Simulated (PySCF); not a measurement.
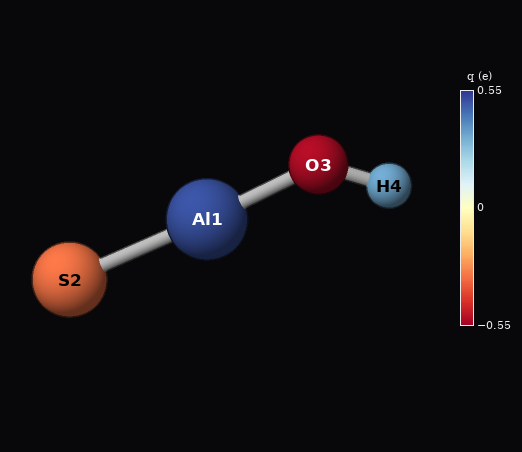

Atoms are coloured by their Mulliken charges. The geometry was computed by an optimisation with PBE0/def2-TZVP. Properties computed with RKS-based PBE0, Al def2-TZVP, S def2-TZVP, O def2-TZVP, H def2-TZVP; non-relativistic; density fitting (PySCF 2.14.0).

Q: Which atom carries the highest charge (most positive or least negative)?

A: Al1 (0.50 e).

Q: And the lowest?

A: O3 (−0.52 e).

Give the Mulliken charges atom by atom.

| atom | value (e) |
| --- | --- |
| Al1 | 0.50 |
| S2 | −0.32 |
| O3 | −0.52 |
| H4 | 0.34 |

Mulliken values depend strongly on the basis set and can even reverse the polarity of a bond.

The PySCF run behind this (4 atoms in its input) took 19 s on 4 threads (processor not recorded).
